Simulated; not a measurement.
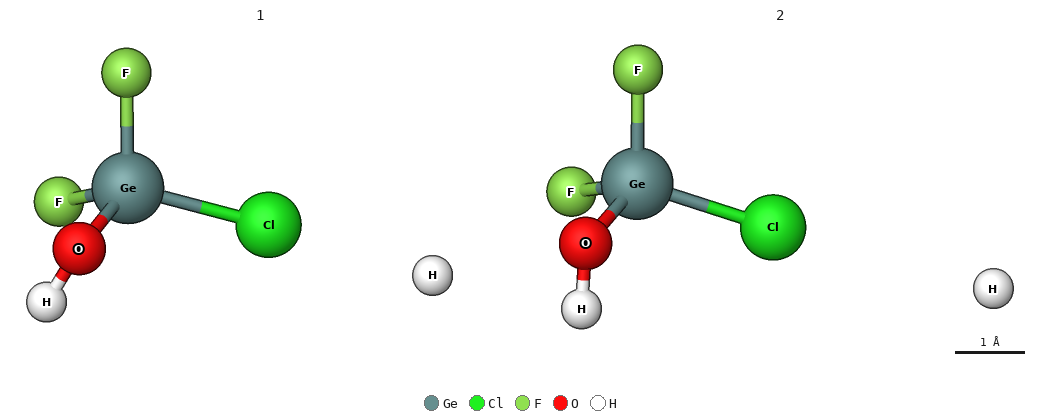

Two geometries of GeH2OClF2 (multiplicity 2), drawn at one scale. One is the start of a relaxation, the other its converged end. Style: ball-and-stick. Shown at a tilt.

Method: UKS PBE/def2-SVP. Set-up: collinear spin; force threshold 0.03 eV/Å; at most 50 steps.

Which one is relaxed?

Answer. Structure 2 is the relaxed one. The run was meant to prepare an end point of a later path (reaction) calculation, from a guessed geometry; whether the relaxed structure still is that end point isn't judged here. The energy falls by 5.26 kJ/mol in 12 accepted moves (14 points after the start). Largest force component: 0.84 eV/Å at the start, 0.013 eV/Å at the end. The line search rejected the trial steps at points 9, 11 of the run, counted from 0. The forces were under the threshold at step 4 (counted from 0), but the run went on from there. The largest move after the best rigid fit is that of an H atom, 0.64 Å. By element the largest moves are H 0.64 Å, Cl 0.23 Å, O 0.22 Å, F 0.19 Å, Ge 0.17 Å. Among the contacts that change: Cl–Ge 2.193 → 2.140 Å. Among the angles between lasting bonds that change: Ge–O–H 109.3° → 111.3°, O–Ge–F 108.9° → 111.0°. Among other motions, groups turn about Ge–O by about 30°. The run took 12 s on 4 threads of AMD EPYC 9R45 96-Core Processor (Zen 5) (shared host), peak memory 0.2 GiB.

Limits of the set-up: the start holds two separate molecules, 2.6 Å apart at their closest, whose relative position is a soft coordinate and is computed without a dispersion correction.
